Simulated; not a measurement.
## Abstraction of H: B(CH3)2(SH) + Ge(OH)3 → B(CH2)(CH3)(SH) + GeH(OH)3

Species: B(CH3)2(SH), singlet; Ge(OH)3, doublet; B(CH2)(CH3)(SH), doublet; GeH(OH)3, singlet. A radical takes H: the energy is the difference in strength between the C–H bond broken and the Ge–H bond made.

Shapes, held fixed at every level: PBE0-D4/def2-TZVP. Flexible molecules stand in one conformer, not always the lowest. Programs: an electronic-structure code. Electronic energies: no zero-point or thermal term.

```csv
level,kind,ΔE (kJ/mol),less CCSD(T)/def2-TZVPP,core time (sum over the molecules)
MP2/def2-TZVPP,perturbation theory,+56.0,+9.8,–
PBE-D4/def2-TZVPP,GGA,+72.4,+26.2,26 s
r2SCAN-D4/def2-TZVPP,meta-GGA,+55.9,+9.7,45 s
B3LYP-D4/def2-TZVPP,global hybrid,+59.6,+13.4,40 s
wB97M-V/def2-TZVPP,range-separated hybrid,+59.1,+12.9,95 s
B2PLYP/def2-TZVPP,double hybrid,+55.9,+9.7,49 s
CCSD(T)/def2-TZVPP,coupled cluster or CI,+46.2,0.0,21 min
```

The highest level, CCSD(T)/def2-TZVPP, gives ΔE = +46.2 kJ/mol; the levels span +46.2 to +72.4. The column of differences is taken from that level and isn't an error. No measured value is set beside it here. Open shells run unrestricted. Relativity is left out for Ge. Outer-core shells of Ge are correlated, in sets that cover them unevenly. CCSD(T)/def2-TZVPP lies outside the range of all other levels here, so it shouldn't be taken on trust. Core time is wall time times threads, on shared x86 and Arm servers, and rough.

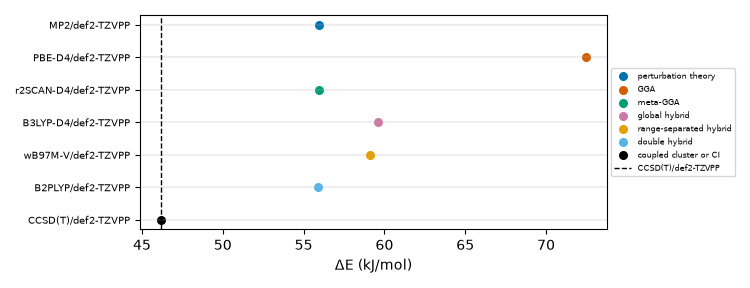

The values of the table, level by level.

Time and hardware: 27 timed runs behind this (inputs of 7 to 11 atoms) needed 0.9 s to 2.7 min of wall time each (median 4.8 s), on 2 to 4 threads (processor not recorded). For example: PBE-D4/def2-TZVPP single point (4 runs), 0.9 to 3.6 s each; CCSD(T)/def2-TZVPP single point (4 runs), 69 s to 2.5 min each. The times give a sense of scale, and aren't a controlled comparison. The program was a development build.
